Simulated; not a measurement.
# Nudged elastic band of AlH$_{2}$F

The run: nudged elastic band of AlH$_{2}$F. Method and program: RKS B3LYP-D4/def2-TZVP.

It belongs to a series of runs on one base structure; here: band between the two ends. Figures and captions count atoms from 1; the log counts them from 0 in places.

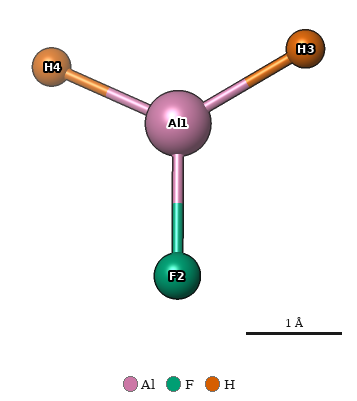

Fig. 1: The structure as given in the input (ball-and-stick view, seen at a tilt; atoms are numbered from 1 in the order of the input). Sticks mark near contacts.

**Summary**

```tsv
quantity	value
outcome	converged
highest image above the start	3.467 eV
highest image above the end	0.469 eV
hardware	1 thread of Arm Neoverse V2, 24 GiB of memory available, shared host
wall time	44 s
peak memory	0.12 GiB
```

**Notes**

Whether the highest image is a saddle point, and of what order, was not checked.

**Input**
```yaml
crystal:
  periodic: [false, false, false]
  atoms:
    - { symbol: Al, position_ang: [0.401529, 0.0, 0.174626] }
    - { symbol: F, position_ang: [0.44737, 0.0, 1.829319] }
    - { symbol: H, position_ang: [1.780577, 0.0, -0.575792] }
    - { symbol: H, position_ang: [-1.017377, 0.0, -0.497351] }
basis:
  gaussian: { orbitals: def2-TZVP }
hamiltonian:
  xc: b3lyp
  dispersion: d4
neb:
  order_check: false
  images: 5
  f_tol: 0.05
  max_iterations: 60
  final_atoms:
    - { symbol: Al, position_ang: [-0.04501162, 0.0, -0.94403494] }
    - { symbol: F, position_ang: [1.30892219, 0.0, 1.47053709] }
    - { symbol: H, position_ang: [1.94207277, 0.0, 0.78399239] }
    - { symbol: H, position_ang: [-1.59388434, 0.0, -0.37969253] }
  initial_path:
    images:
      - { positions_ang: [[0.401529, 0.0, 0.174626], [0.44737, 0.0, 1.829319], [1.780577, 0.0, -0.575792], [-1.017377, 0.0, -0.497351]] }
      - { positions_ang: [[0.26757487, 0.0, 0.11661014], [0.70685646, 0.0, 1.69915346], [1.76673566, 0.0, -0.29423282], [-1.129068, 0.0, -0.59072878]] }
      - { positions_ang: [[0.13362075, 0.0, 0.05859428], [0.96634292, 0.0, 1.56898792], [1.75289433, 0.0, -0.01267363], [-1.240759, 0.0, -0.68410656]] }
      - { positions_ang: [[-0.00033338, 0.0, 0.00057841], [1.22582938, 0.0, 1.43882238], [1.73905299, 0.0, 0.26888555], [-1.35245, 0.0, -0.77748434]] }
      - { positions_ang: [[-0.01522612, 0.0, -0.3142927], [1.25352699, 0.0, 1.44939395], [1.80672625, 0.0, 0.44058783], [-1.43292811, 0.0, -0.64488707]] }
      - { positions_ang: [[-0.03011887, 0.0, -0.62916382], [1.28122459, 0.0, 1.45996552], [1.87439951, 0.0, 0.61229011], [-1.51340622, 0.0, -0.5122898]] }
      - { positions_ang: [[-0.04501162, 0.0, -0.94403494], [1.30892219, 0.0, 1.47053709], [1.94207277, 0.0, 0.78399239], [-1.59388434, 0.0, -0.37969253]] }
```

Launch command:
```bash
dft run input.yaml --threads 1 --pin off --max-ram 2048MiB --backend cpu --events-out ev --progress --plain --runs-dir out
```

**Output**
```
Engine: dft, aarch64-unknown-linux-gnu
Functional definition: B3LYP
  parameter a0 = 0.2
  parameter ax = 0.72
  parameter ac = 0.81
  exchange = (1 - a0 - ax)*slater_x + ax*b88_x + a0*exact_x
  correlation = (1 - ac)*vwn_rpa_c + ac*lyp_c
503 factors; their error is unknown
mean field evaluation 1: about -9347.6476 eV, gradient 4.1e1 eV
mean field evaluation 2: about -9340.9493 eV, gradient 8.0e1 eV
mean field evaluation 4: about -9350.1378 eV, gradient 6.9e-1 eV
mean field evaluation 8: about -9350.1556 eV, gradient 6.7e-2 eV
mean field -9350.15560296 eV, -343.6118806455 hartree, gradient 2.0e-5 eV, S^2 0.000000; 0 other end points of the search recorded, 0 dependent functions left out
the calculation of the forces begins
reference -9350.15581931 eV, -343.6118885964 hartree; 12, 12 occupied and 68, 68 virtual orbitals, 503 factors
503 factors; their error is unknown
mean field evaluation 16: about -9345.1308 eV, gradient 3.4e1 eV
mean field -9347.14560716 eV, -343.5012653404 hartree, gradient 2.3e-5 eV, S^2 0.000000; 0 other end points of the search recorded, 0 dependent functions left out
[... from here on the field's lines of each further geometry are left out, up to the last ...]
NEB iter   1: max|band force component| = 3.598e0 eV/Å  barrier→ = 4.0262 eV  barrier← = 1.0284 eV  Δτ_max = 0.1989 Å  (179 SCF iters)
NEB iter   2: max|band force component| = 1.883e0 eV/Å  barrier→ = 3.5588 eV  barrier← = 0.5610 eV  Δτ_max = 0.1913 Å  (151 SCF iters)
NEB iter   3: max|band force component| = 9.207e-1 eV/Å  barrier→ = 3.5110 eV  barrier← = 0.5132 eV  Δτ_max = 0.1845 Å  (145 SCF iters)
NEB iter   4: max|band force component| = 5.850e-1 eV/Å  barrier→ = 3.4554 eV  barrier← = 0.4576 eV  Δτ_max = 0.0573 Å  (151 SCF iters)
NEB iter   5: max|band force component| = 7.312e-1 eV/Å  barrier→ = 3.4319 eV  barrier← = 0.4341 eV  CI = image 4  Δτ_max = 0.0581 Å  (141 SCF iters)
NEB iter   6: max|band force component| = 2.910e-1 eV/Å  barrier→ = 3.4692 eV  barrier← = 0.4714 eV  CI = image 4  Δτ_max = 0.0233 Å  (142 SCF iters)
NEB iter   7: max|band force component| = 8.558e-2 eV/Å  barrier→ = 3.4669 eV  barrier← = 0.4691 eV  CI = image 4  Δτ_max = 0.0078 Å  (142 SCF iters)
the calculation of the forces begins
reference -9347.07415226 eV, -343.4986394212 hartree; 12, 12 occupied and 68, 68 virtual orbitals, 503 factors
503 factors; their error is unknown
mean field -9346.69008472 eV, -343.4845251993 hartree, gradient 4.5e-5 eV, S^2 0.000000; 1 other end points of the search recorded, 0 dependent functions left out
the calculation of the forces begins
reference -9346.69028756 eV, -343.4845326536 hartree; 12, 12 occupied and 68, 68 virtual orbitals, 503 factors
NEB iter   8: max|band force component| = 5.576e-3 eV/Å  barrier→ = 3.4667 eV  barrier← = 0.4689 eV  CI = image 4  Δτ_max = 0.0000 Å  (258 SCF iters)
```

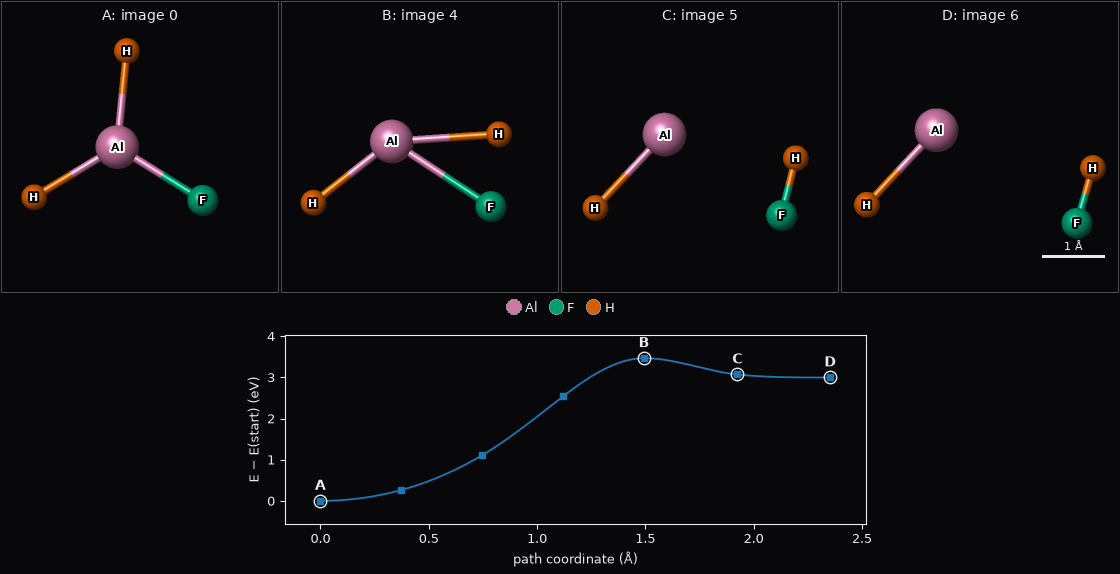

Fig. 2: Images of the last band (counted from 0; ball-and-stick, seen on its broad side) above the energy along the path; the line is a cubic interpolation that uses the forces. The highest image is number 4, 3.467 eV above the start and 0.469 eV above the end (the climbing image); the end lies 2.998 eV above the start. The path is 2.35 Å long. The band converged in 8 iterations.

```
Total energy: -9346.74217963 eV, -343.4864396522 hartree
Atom 0 at     0.244826     0.000000    -0.468368 Å, force    -0.000012    -0.000000    -0.002132 eV/Å
Atom 1 at     0.982158     0.000000     1.335619 Å, force    -0.000432    -0.000000     0.005122 eV/Å
Atom 2 at     1.745014    -0.000000     0.430686 Å, force    -0.002301     0.000000    -0.003590 eV/Å
Atom 3 at    -1.359898    -0.000000    -0.367135 Å, force     0.002746     0.000000     0.000600 eV/Å
Dipole moment:    -0.050120     0.000000    -0.188055 e Å
this run last wrote the band of iteration 8 to [file]
```

**The last band as extended XYZ (Å, eV, eV/Å)**
```
4
Properties=species:S:1:pos:R:3:forces:R:3 image=0 energy=-9350.20864
Al    0.4015    0.0000    0.1746   -0.0010   0.0000   0.0009
F     0.4474    0.0000    1.8293    0.0009   0.0000   0.0008
H     1.7806    0.0000   -0.5758   -0.0007   0.0000  -0.0003
H    -1.0174    0.0000   -0.4974    0.0008   0.0000  -0.0013
4
Properties=species:S:1:pos:R:3:forces:R:3 image=1 energy=-9349.94360
Al    0.3481    0.0000    0.0469    0.1503   0.0000   0.5629
F     0.5609    0.0000    1.6821   -0.5123   0.0000   0.5996
H     1.8630    0.0000   -0.3351   -0.0521   0.0000  -0.9626
H    -1.1599    0.0000   -0.4630    0.4142   0.0000  -0.2000
4
Properties=species:S:1:pos:R:3:forces:R:3 image=2 energy=-9349.09817
Al    0.3151    0.0000   -0.0997    0.2584   0.0000   1.4678
F     0.6704    0.0000    1.5321   -1.2724   0.0000   1.0185
H     1.8819    0.0000   -0.0617    0.4346   0.0000  -2.0794
H    -1.2554    0.0000   -0.4400    0.5794   0.0000  -0.4070
4
Properties=species:S:1:pos:R:3:forces:R:3 image=3 energy=-9347.66663
Al    0.2916    0.0000   -0.2754    0.4667   0.0000   2.1195
F     0.8051    0.0000    1.4166   -1.8744   0.0000   0.8507
H     1.8306    0.0000    0.2053    0.9500   0.0000  -2.5394
H    -1.3153    0.0000   -0.4156    0.4577   0.0000  -0.4309
4
Properties=species:S:1:pos:R:3:forces:R:3 image=4 energy=-9346.74198
Al    0.2448    0.0000   -0.4684    0.0000   0.0000  -0.0021
F     0.9822    0.0000    1.3356   -0.0004   0.0000   0.0051
H     1.7450    0.0000    0.4307   -0.0023   0.0000  -0.0036
H    -1.3599    0.0000   -0.3671    0.0027   0.0000   0.0006
4
Properties=species:S:1:pos:R:3:forces:R:3 image=5 energy=-9347.13794
Al    0.1262    0.0000   -0.7685   -0.1560   0.0000  -0.4264
F     1.1308    0.0000    1.3438    0.1915   0.0000   0.0199
H     1.7863    0.0000    0.6476    0.0551   0.0000   0.3271
H    -1.4312    0.0000   -0.2921   -0.0905   0.0000   0.0794
4
Properties=species:S:1:pos:R:3:forces:R:3 image=6 energy=-9347.21086
Al   -0.0450    0.0000   -0.9440   -0.0059   0.0000  -0.0054
F     1.3089    0.0000    1.4705   -0.0136   0.0000  -0.0034
H     1.9421    0.0000    0.7840    0.0055   0.0000   0.0008
H    -1.5939    0.0000   -0.3797    0.0140   0.0000   0.0080
```
